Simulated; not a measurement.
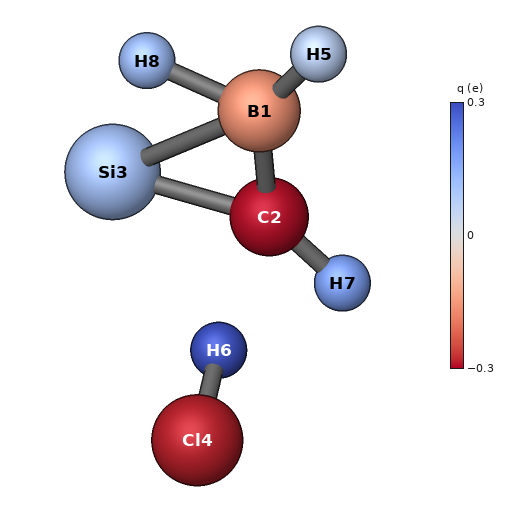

Atoms are coloured by their Mulliken charges. Computed geometry: PBE0-D4/def2-TZVP optimisation. No frequency run is at hand to confirm it as a minimum. Method: RKS PBE0-D4/def2-TZVP.

Which atom carries the highest charge (most positive or least negative)?

Answer. H6 (0.29 e).

And the lowest?

Answer. C2 (−0.29 e).

Give the Mulliken charges atom by atom.

| atom | value (e) |
| --- | --- |
| B1 | −0.16 |
| C2 | −0.29 |
| Si3 | 0.10 |
| Cl4 | −0.28 |
| H5 | 0.06 |
| H6 | 0.29 |
| H7 | 0.17 |
| H8 | 0.11 |

Mulliken values depend strongly on the basis set and can even reverse the polarity of a bond.

The PBE0-D4/def2-TZVP run behind this (8 atoms in its input) took 1.9 min of wall time on 2 threads of Arm Neoverse V1. The host was shared, and the program was a development build.
